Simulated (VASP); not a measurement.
# Density of states by layer: Re(101̄0)

A slab of 12 layers with Re(101̄0) faces, relaxed. Computed with PBEsol in VASP (a plane-wave cutoff of 320 eV and 11 × 7 × 1 k-points). The map gives each layer's density of states an atom. Energies come in steps of 0.2 eV.

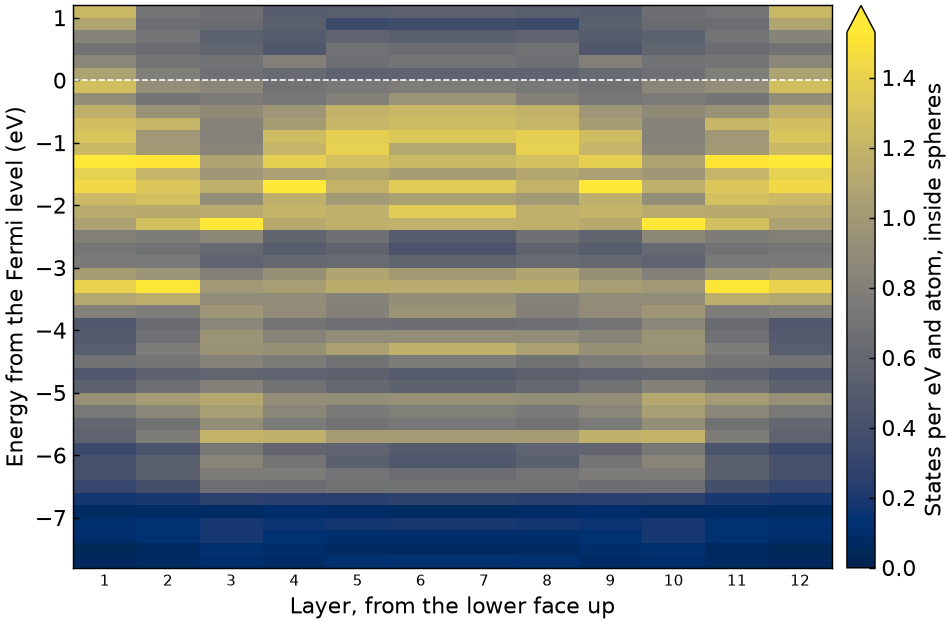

On average between 0 and 1 eV the outermost layers have 0.91 states per eV and atom, the middle layer 0.56. Between −6 and −4 eV the outermost layers have 0.59 states per eV and atom on average, the middle layer 0.79. Spin–orbit coupling is left out.

Cost of the run (VASP, SCF, PBEsol, Re, 12 atoms, k-mesh 11×7×1, cutoff 320 eV): 91 s of wall time on 4 MPI ranks of Intel Xeon 6975P-C (Granite Rapids), shared host.
